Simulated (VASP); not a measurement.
# LaGe3Ir with rev-vdW-DF2: from relaxation to properties, part 2 of 5

Wanted: the relaxed cell of LaGe3Ir and its properties. The start is a computed cell from the Materials Project.

VASP 6.6.1; rev-vdW-DF2; plane waves and PAW (La, Ge_d, Ir).

So far. Step 2 (Relaxing cell and atoms (rev-vdW-DF2)): It ends with a largest force of 0.010 eV/Å and a pressure of 0.01 GPa. The relaxed cell has a = 4.450, c = 10.096 Å (conventional setting).

### Step 3. Single point with fields (rev-vdW-DF2)

The relaxed cell gets a fresh self-consistent run, on a basis set for its own volume, to fix the density and to check the remaining stress.

Input file INCAR:

```
SYSTEM = LaGe3Ir
PREC = Accurate
ENCUT = 410
EDIFF = 1E-06
NELM = 100
ISMEAR = 0
SIGMA = 0.05
LREAL = .FALSE.
ALGO = Normal
GGA = MK
AGGAC = 0
LUSE_VDW = .TRUE.
PARAM1 = 0.1234
PARAM2 = 0.711357
ZAB_VDW = -1.8867
LASPH = .TRUE.
NBANDS = 38
LORBIT = 11
LWAVE = .FALSE.
LCHARG = .TRUE.
ISIF = 2
LELF = .TRUE.
LVHAR = .TRUE.
```

Input file POSCAR:

```
LaGe3Ir
1.0
    0.0000000000     -4.4496803718      0.0000000000
   -4.4496803718      0.0000000000      0.0000000000
    2.2248401859     -2.2248401859     -5.0478798810
La Ge Ir
1 3 1
Direct
    0.5794644709      0.4205355291      0.8410710582
    0.3431712887      0.1568287113      0.3136574225
    0.8431712887      0.6568287113      0.3136574225
    0.9994738649      0.0005261351      0.0010522703
    0.2377565768      0.7622434232      0.5244868464
```

Input file KPOINTS:

```
Automatic mesh
0
Gamma
7 7 7
0 0 0
```

Potentials, in the order of the species: La, Ge_d and Ir (PBE family, release 64).

Launch:

```bash
$ mpirun -np 4 vasp_std
```

Log:

```text
[banner, memory and clock lines left out]
running    4 mpi-ranks, on    1 nodes
 distrk:  each k-point on    4 cores,    1 groups
 distr:  one band on    1 cores,    4 groups

 POSCAR found type information on POSCAR LaGeIr
 POSCAR found :  3 types and       5 ions
 [... a notice as in an earlier step ...]

 [... a notice as in an earlier step ...]

 LDA part: xc-table for (Slater+PW92), standard interpolation
|                                                                             |
|           W    W    AA    RRRRR   N    N  II  N    N   GGGG   !!!           |
|           W    W   A  A   R    R  NN   N  II  NN   N  G    G  !!!           |
|           W    W  A    A  R    R  N N  N  II  N N  N  G       !!!           |
|           W WW W  AAAAAA  RRRRR   N  N N  II  N  N N  G  GGG   !            |
|           WW  WW  A    A  R   R   N   NN  II  N   NN  G    G                |
|           W    W  A    A  R    R  N    N  II  N    N   GGGG   !!!           |
|                                                                             |
|     The number of bands has been changed from the values supplied in        |
|     The orbitals not found in the WAVECAR file will be initialized with     |
|     random numbers, which is usually adequate. For correlated               |
|     calculations, however, you should redo the groundstate calculation.     |
|     I found NBANDS = 38. Now, NBANDS = 40.                                  |
|                                                                             |

 POSCAR, INCAR and KPOINTS ok, starting setup
 FFT: planning ... GRIDC
 FFT: planning ... GRID_SOFT
 FFT: planning ... GRID
 WAVECAR not read
 entering main loop
       N       E                     dE             d eps       ncg     rms          rms(c)
DAV:   1     0.607758700573E+03    0.60776E+03   -0.23671E+04  3728   0.328E+03
DAV:   2     0.118859102711E+03   -0.48890E+03   -0.44060E+03  3216   0.750E+02
DAV:   3    -0.646733617276E+01   -0.12533E+03   -0.11785E+03  3416   0.233E+02
DAV:   4    -0.182766999209E+02   -0.11809E+02   -0.11556E+02  5128   0.748E+01
DAV:   5    -0.188411968488E+02   -0.56450E+00   -0.56308E+00  5144   0.164E+01    0.125E+01
DAV:   6    -0.184700126451E+02    0.37118E+00   -0.79917E+00  5576   0.186E+01    0.412E+00
DAV:   7    -0.181457354514E+02    0.32428E+00   -0.29644E+00  4824   0.103E+01    0.353E+00
DAV:   8    -0.181092908640E+02    0.36445E-01   -0.36897E-01  4568   0.399E+00    0.819E-01
DAV:   9    -0.180997117221E+02    0.95791E-02   -0.13808E-01  4760   0.265E+00    0.360E-01
DAV:  10    -0.180983248508E+02    0.13869E-02   -0.17223E-02  5096   0.890E-01    0.801E-02
DAV:  11    -0.180984427384E+02   -0.11789E-03   -0.15899E-03  5096   0.264E-01    0.366E-02
DAV:  12    -0.180984545124E+02   -0.11774E-04   -0.90044E-05  4944   0.778E-02    0.163E-02
DAV:  13    -0.180984564215E+02   -0.19091E-05   -0.12566E-05  4824   0.327E-02    0.489E-03
DAV:  14    -0.180984564111E+02    0.10416E-07   -0.14134E-06  2936   0.209E-02
   1 F= -.18098456E+02 E0= -.18097357E+02  d E =-.219848E-02
```

The job ended after 57 s (4 MPI ranks of Intel Xeon Platinum 8259CL at 2.50GHz (Skylake/Cascade Lake), shared host; peak memory 1.1 GiB).

Parts of OUTCAR (step 3):

```text
  LATTYP: Found a body centered tetragonal cell.
 ALAT       =     4.4496803718
 C/A-ratio  =     2.2688730242

The static configuration has the point symmetry C_4v.

 Found     40 irreducible k-points:

   k-points           NKPTS =     40   k-points in BZ     NKDIM =     40   number of bands    NBANDS=     40

   ENCUT  =  410.0 eV  30.13 Ry    5.49 a.u.   7.35  7.35  9.82*2*pi/ulx,y,z

   NELECT =      62.0000    total number of electrons

 E-fermi :   8.1896

 k-point     1 :       0.0000    0.0000    0.0000
  band No.  band energies     occupation
    ...
     28       5.6005      2.00000
     29       6.7694      2.00000
     30       6.7694      2.00000
     31       8.1796      1.22358
     32       8.1796      1.22358
     33       9.4483      0.00000
     34       9.5318      0.00000
     35      10.0719      0.00000
     36      10.0870      0.00000
     37      10.0870      0.00000
    ...

 k-point     2 :       0.1429    0.0000    0.0000
  band No.  band energies     occupation
    ...
     28       5.6274      2.00000
     29       6.7610      2.00000
     30       6.8085      2.00000
     31       7.5164      2.00000
     32       7.9028      2.00000
     33       9.5512      0.00000
     34       9.7852      0.00000
     35      10.0658      0.00000
     36      10.0685      0.00000
     37      10.1175      0.00000
    ...

Total vdW correction in eV:      9.3621700

  Total        0.0347558      0.0347558      0.0190602      0.0000000      0.0000000      0.0000000
  in kB        0.5571486      0.5571486      0.3055431      0.0000000      0.0000000      0.0000000
  external PRESSURE =       0.4732801 kB  Pullay stress =       0.0000000 kB

  energy-cutoff  :      410.00
  volume of cell :       99.95
      direct lattice vectors                 reciprocal lattice vectors
     0.000000000 -4.449680372  0.000000000     0.000000000 -0.224735243  0.099051485
    -4.449680372  0.000000000  0.000000000    -0.224735243  0.000000000 -0.099051485
     2.224840186 -2.224840186 -5.047879881     0.000000000  0.000000000 -0.198102971

 POSITION                                       TOTAL-FORCE (eV/Angst)
 -----------------------------------------------------------------------------------
      0.00000     -4.44968     -4.24563         0.000000     -0.000000      0.008238
     -0.00000     -2.22484     -1.58330         0.000000     -0.000000     -0.003584
     -2.22484     -4.44968     -1.58330         0.000000     -0.000000     -0.003584
      0.00000     -4.44968     -0.00531         0.000000     -0.000000     -0.004240
     -2.22484     -2.22484     -2.64755        -0.000000      0.000000      0.003170
 -----------------------------------------------------------------------------------
    total drift:                                0.000488     -0.000487     -0.001646

  FREE ENERGIE OF THE ION-ELECTRON SYSTEM (eV)
  ---------------------------------------------------
  free  energy   TOTEN  =       -18.0984564111 eV

  energy  without entropy=      -18.0962579279  energy(sigma->0) =      -18.09735717

Total vdW correction in eV:      9.3621477

[... 3 parts as in an earlier step ...]

[... 7 further parts left out ...]
```

Numbers from this step:

```
electronic steps : 14
bands            : 40
pressure         : 0.04733 GPa
```

Valence electrons inside each PAW sphere by angular momentum. Sphere charges, by row:

```csv
atom,s (e),p (e),d (e),f (e),tot (e)
La1,1.996,5.638,0.692,0.17,8.496
Ge2,1.161,1.164,10.06,0,12.39
Ge3,1.161,1.164,10.06,0,12.39
Ge4,1.156,1.213,10.05,0,12.42
Ir5,0.668,0.658,7.2,0,8.526
```

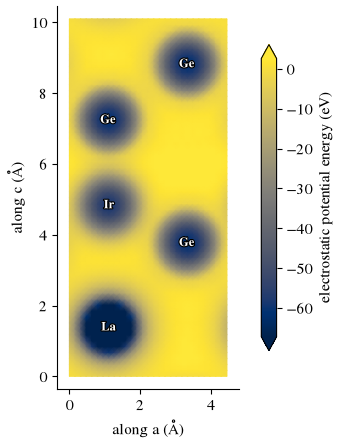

Electrostatic potential energy in the ac plane of the conventional cell at fractional y = 0.000, with atoms of La and Ge and Ir within 0.2 Å of it. With pseudopotentials it is smooth inside the atoms' cores, unlike the true potential. The map starts off the cell's origin, so that atoms lie inside it.

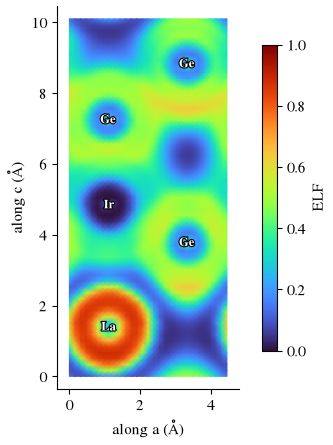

ELF in the ac plane of the conventional cell at fractional y = 0.000, with atoms of La and Ge and Ir within 0.2 Å of it. It is the smooth field of the valence electrons, not physical close to the nuclei. The map starts off the cell's origin, so that atoms lie inside it.

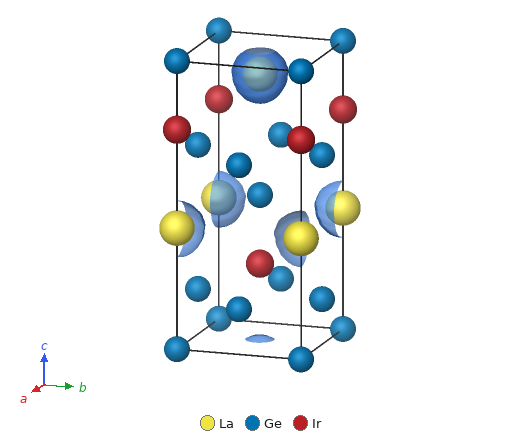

Surface of ELF = 0.8.

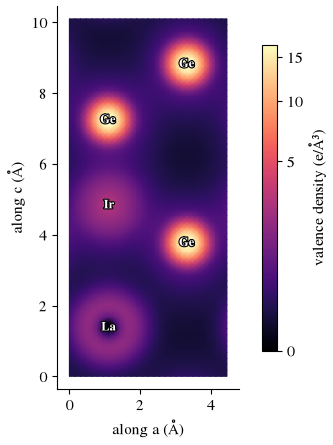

Valence density in the ac plane of the conventional cell at fractional y = 0.000, with atoms of La and Ge and Ir within 0.2 Å of it. It is the smooth field of the valence electrons, not physical close to the nuclei. The map starts off the cell's origin, so that atoms lie inside it. The colour scale is stretched toward low values.

In this run the pressure is 0.05 GPa, small enough to go on.

### Step 4. Band structure (rev-vdW-DF2)

The mesh alone shows little of the dispersion and can miss band extrema, so KPOINTS_OPT adds a path through the symmetry points after the self-consistent cycle.

Edit INCAR of step 3 so:

```diff
@@ -16,8 +16,6 @@
 LASPH = .TRUE.
-NBANDS = 38
+NBANDS = 47
 LORBIT = 11
 LWAVE = .FALSE.
-LCHARG = .TRUE.
-ISIF = 2
-LELF = .TRUE.
-LVHAR = .TRUE.
+LCHARG = .FALSE.
+KPAR = 4
```

POSCAR is that of step 3.

KPOINTS is that of step 3.

Input file KPOINTS_OPT:

```
Line mode
16
Line-mode
Reciprocal
  0.00000000   0.00000000   0.00000000 GAMMA
 -0.50000000  -0.50000000   0.00000000 X

 -0.50000000  -0.50000000   0.00000000 X
 -0.40287084  -0.59712916   0.09712916 Y

 -0.40287084  -0.59712916   0.09712916 Y
  0.00000000  -0.59712916   0.29856458 S

  0.00000000  -0.59712916   0.29856458 S
  0.00000000   0.00000000   0.00000000 GAMMA

  0.00000000   0.00000000   0.00000000 GAMMA
  0.00000000   0.00000000  -0.50000000 Z

  0.00000000   0.00000000  -0.50000000 Z
  0.00000000  -0.40287084  -0.29856458 S1

  0.00000000  -0.40287084  -0.29856458 S1
  0.00000000  -0.50000000   0.00000000 N

  0.00000000  -0.50000000   0.00000000 N
 -0.50000000  -0.50000000  -0.25000000 P

 -0.50000000  -0.50000000  -0.25000000 P
 -0.40287084  -0.40287084  -0.50000000 Y1

 -0.40287084  -0.40287084  -0.50000000 Y1
  0.00000000   0.00000000  -0.50000000 Z

 -0.50000000  -0.50000000   0.00000000 X
 -0.50000000  -0.50000000  -0.25000000 P
```

Launch:

```bash
$ mpirun -np 4 vasp_std
```

Log:

```text
[banner, memory and clock lines left out]
running    4 mpi-ranks, on    1 nodes
 distrk:  each k-point on    1 cores,    4 groups
 distr:  one band on    1 cores,    1 groups

 POSCAR found type information on POSCAR LaGeIr
 POSCAR found :  3 types and       5 ions
 [... a notice as in an earlier step ...]

 [... a notice as in an earlier step ...]

 LDA part: xc-table for (Slater+PW92), standard interpolation
 POSCAR, INCAR and KPOINTS ok, starting setup
 FFT: planning ... GRIDC
 FFT: planning ... GRID_SOFT
 FFT: planning ... GRID
 WAVECAR not read
 entering main loop
       N       E                     dE             d eps       ncg     rms          rms(c)
DAV:   1     0.613474190369E+03    0.61347E+03   -0.21933E+04  4726   0.279E+03
DAV:   2     0.115561025755E+03   -0.49791E+03   -0.43593E+03  3768   0.690E+02
DAV:   3    -0.798971295844E+01   -0.12355E+03   -0.11727E+03  3879   0.203E+02
DAV:   4    -0.182907766552E+02   -0.10301E+02   -0.10089E+02  5362   0.651E+01
DAV:   5    -0.188509016619E+02   -0.56013E+00   -0.55690E+00  5963   0.147E+01    0.125E+01
DAV:   6    -0.184981936235E+02    0.35271E+00   -0.43748E+00  6178   0.161E+01    0.413E+00
DAV:   7    -0.181536000647E+02    0.34459E+00   -0.16057E+00  5496   0.870E+00    0.352E+00
DAV:   8    -0.181022193418E+02    0.51381E-01   -0.23761E-01  4595   0.350E+00    0.653E-01
DAV:   9    -0.180997762891E+02    0.24431E-02   -0.52720E-02  5451   0.205E+00    0.318E-01
DAV:  10    -0.180983874469E+02    0.13888E-02   -0.10913E-02  5372   0.822E-01    0.948E-02
DAV:  11    -0.180984474406E+02   -0.59994E-04   -0.89595E-04  6102   0.191E-01    0.385E-02
DAV:  12    -0.180984553209E+02   -0.78802E-05   -0.79940E-05  5120   0.642E-02    0.170E-02
DAV:  13    -0.180984564530E+02   -0.11321E-05   -0.96605E-06  5575   0.211E-02    0.419E-03
DAV:  14    -0.180984564949E+02   -0.41960E-07   -0.14415E-06  2785   0.125E-02
   1 F= -.18098456E+02 E0= -.18097357E+02  d E =-.219849E-02
 Start KPOINTS_OPT (optional k-point list driver)
k-point batch [1-40\176]
       N       E                     dE             ncg
DAV:   1     0.589914155341E+04   -0.51253E+05     4616
DAV:   2    -0.146404915480E+05   -0.20540E+05     3776
DAV:   3    -0.197084851797E+05   -0.50680E+04     3886
DAV:   4    -0.201194080678E+05   -0.41092E+03     5224
DAV:   5    -0.201413513976E+05   -0.21943E+02     6181
DAV:   6    -0.201422472601E+05   -0.89586E+00     5886
DAV:   7    -0.201422709399E+05   -0.23680E-01     6107
DAV:   8    -0.201422720252E+05   -0.10853E-02     6068
DAV:   9    -0.201422720837E+05   -0.58508E-04     5628
DAV:  10    -0.201422720860E+05   -0.22650E-05     3320
DAV:  11    -0.201422720863E+05   -0.32843E-06     2890
[...]
k-point batch [161-176\176]
       N       E                     dE             ncg
DAV:   1     0.375954642725E+05   -0.25544E+05     1864
DAV:   2     0.294963707170E+05   -0.80991E+04     1504
DAV:   3     0.274616418377E+05   -0.20347E+04     1553
DAV:   4     0.273011704102E+05   -0.16047E+03     2080
DAV:   5     0.272929147238E+05   -0.82557E+01     2449
DAV:   6     0.272925878385E+05   -0.32689E+00     2350
DAV:   7     0.272925799789E+05   -0.78596E-02     2480
DAV:   8     0.272925795909E+05   -0.38798E-03     2443
DAV:   9     0.272925795753E+05   -0.15620E-04     2217
DAV:  10     0.272925795743E+05   -0.10109E-05     1378
DAV:  11     0.272925795741E+05   -0.19086E-06     1289
```

Run time: 3.2 min. Hardware: 4 MPI ranks; peak memory 1.9 GiB.

Parts of OUTCAR (step 4):

```text
The static configuration has the point symmetry C_4v.

 Found     40 irreducible k-points:

   k-points           NKPTS =     40   k-points in BZ     NKDIM =     40   number of bands    NBANDS=     47

   NELECT =      62.0000    total number of electrons

 E-fermi :   8.1897

 k-point     1 :       0.0000    0.0000    0.0000
  band No.  band energies     occupation
    ...
     28       5.6007      2.00000
     29       6.7695      2.00000
     30       6.7695      2.00000
     31       8.1796      1.22570
     32       8.1796      1.22570
     33       9.4483      0.00000
     34       9.5319      0.00000
     35      10.0718      0.00000
     36      10.0869      0.00000
     37      10.0869      0.00000
    ...

 k-point     2 :       0.1429    0.0000    0.0000
  band No.  band energies     occupation
    ...
     28       5.6276      2.00000
     29       6.7611      2.00000
     30       6.8086      2.00000
     31       7.5165      2.00000
     32       7.9028      2.00000
     33       9.5512      0.00000
     34       9.7852      0.00000
     35      10.0657      0.00000
     36      10.0684      0.00000
     37      10.1174      0.00000
    ...

Total vdW correction in eV:      9.3621263

  Total        0.0279128      0.0279128      0.0125697      0.0000000      0.0000000     -0.0000000
  in kB        0.4474521      0.4474521      0.2014973      0.0000000      0.0000000     -0.0000000
  external PRESSURE =       0.3654672 kB  Pullay stress =       0.0000000 kB

 POSITION                                       TOTAL-FORCE (eV/Angst)
 -----------------------------------------------------------------------------------
      0.00000     -4.44968     -4.24563        -0.000000      0.000000      0.008611
     -0.00000     -2.22484     -1.58330         0.000000     -0.000000     -0.003601
     -2.22484     -4.44968     -1.58330         0.000000     -0.000000     -0.003601
      0.00000     -4.44968     -0.00531        -0.000000      0.000000     -0.004620
     -2.22484     -2.22484     -2.64755         0.000000     -0.000000      0.003210
 -----------------------------------------------------------------------------------
    total drift:                                0.000488     -0.000487     -0.001871

  FREE ENERGIE OF THE ION-ELECTRON SYSTEM (eV)
  ---------------------------------------------------
  free  energy   TOTEN  =       -18.0984564949 eV

  energy  without entropy=      -18.0962580072  energy(sigma->0) =      -18.09735725

Total vdW correction in eV:      9.3621587

 total charge
# of ion       s       p       d       f       tot
--------------------------------------------------
    1        1.996   5.638   0.692   0.170   8.496
    2        1.161   1.164  10.065   0.000  12.390
    3        1.161   1.164  10.065   0.000  12.390
    4        1.156   1.213  10.051   0.000  12.420
    5        0.668   0.658   7.200   0.000   8.526
--------------------------------------------------
tot          6.142   9.837  38.072   0.170  54.222

[... 7 parts as in an earlier step ...]

[... 5 further parts left out ...]
```

Spin-orbit coupling is off here; with elements this heavy it splits and shifts levels by tenths of an eV or more. The cell is typed on its shortest vectors, so the axes of tensors and the coordinates of k-points follow the printed cell and not the standard setting.

This step gave:

```yaml
bands: 47
pressure: 0.03655 GPa
```

Electronic bands along the path, in eV, zero at the Fermi level; # counts the bands kept:

```csv
point,#8,#9,#10,#11,#12,#13,#14,#15
Γ,-2.59,-1.42,-1.42,-0.01,-0.01,1.26,1.34,1.88
X,-2.80,-2.67,-1.79,-1.62,1.67,1.68,1.84,1.92
Y,-2.60,-2.20,-1.82,-1.30,1.52,1.70,1.79,1.89
S,-2.35,-2.11,-1.43,-0.22,0.79,1.50,1.79,1.80
Γ,-2.59,-1.42,-1.42,-0.01,-0.01,1.26,1.34,1.88
Z,-2.42,-2.17,-0.25,0.88,0.88,1.03,1.36,1.84
S1,-2.35,-2.11,-1.43,-0.22,0.79,1.50,1.79,1.80
N,-2.54,-1.97,-1.24,-0.51,0.25,1.32,1.82,1.85
P,-2.64,-2.19,-2.19,-1.68,1.29,1.75,1.75,1.92
Y1,-2.60,-2.20,-1.82,-1.30,1.52,1.70,1.79,1.89
Z,-2.42,-2.17,-0.25,0.88,0.88,1.03,1.36,1.84
jump to X,-2.80,-2.67,-1.79,-1.62,1.67,1.68,1.84,1.92
P,-2.64,-2.19,-2.19,-1.68,1.29,1.75,1.75,1.92
```

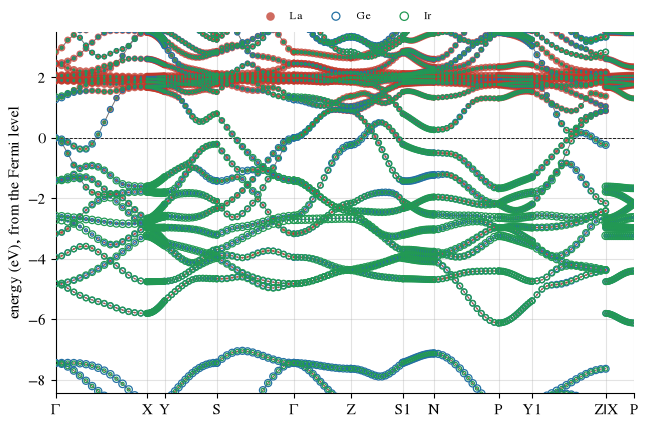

Electronic bands along the path; dots are coloured as in the legend, and their area grows with the weight.

There is no gap at this level.

(Continued in part 3 of 5.)

[Lines on the potential files, build, host, timing and source positions are cut from VASP's logs without a mark.]

[Logs are printed without paths, hosts, clocks, repeated set-up lines and the standing remarks that a program may print on its own settings, such as how far it seeks lower states.]

[Hosts, paths, dates, database ids (printed as entryN), source tags and the programs' standing remarks are cut or masked in the printed files.]

[A measured line is paired with the nearest computed mode of its activity, which favours agreement.]

[In band tables of VASP the shares of atoms and orbitals are scaled to a sum of 1 inside the atoms' spheres.]
